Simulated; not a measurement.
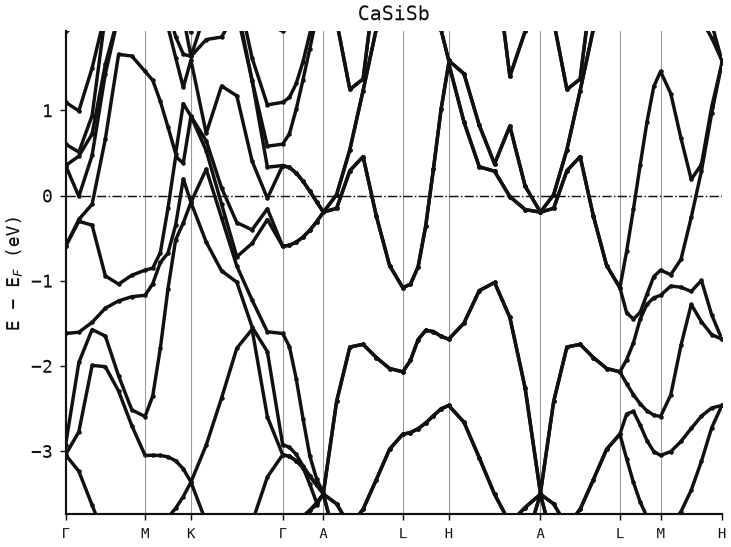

Band structure. Energies are counted from the Fermi level. The path runs straight from each named point to the next. The path has few k points, so lines between them are rough.

Which Bravais lattice do the labels of the path belong to?

A hexagonal (primitive) lattice: the path Γ–M–K–Γ–A–L–H–A–L–M–H runs through the special points of its Brillouin zone.

System: CaSiSb, space group P6_3/mmc (No. 194), 6 atoms in the cell, a structure borrowed from another compound.

```xyz
6
Lattice="2.2799 3.9488 0.0000 -2.2799 3.9488 0.0000 0.0000 0.0000 7.7108" Properties=species:S:1:pos:R:3 pbc="T T T"
Si   -0.0002    2.6327    1.9277
Si   -0.0002    5.2650    5.7831
Ca    0.0000    0.0000    0.0000
Ca    0.0000    0.0000    3.8554
Sb   -0.0002    2.6327    5.7831
Sb   -0.0002    5.2650    1.9277
```

Level of theory: DFT with r2SCAN, PAW plane waves, no spin polarisation, 9×9×5 k mesh, 500 eV cutoff, Fermi-Dirac smearing of 0.1 eV.

Is there a gap at the Fermi level?

A metal: bands cross the Fermi level along this path.

Which levels at H lie nearest to the Fermi level?

At H the nearest levels lie 1.69 eV below and 1.55 eV above the Fermi level.

The structure was built from a prototype or by substitution, so it need not be a known phase. The cell is at 6 GPa in this functional.

The run behind this (6 atoms in its input) needed 67 s (wall time) on one thread (processor not recorded). The program was a development build.
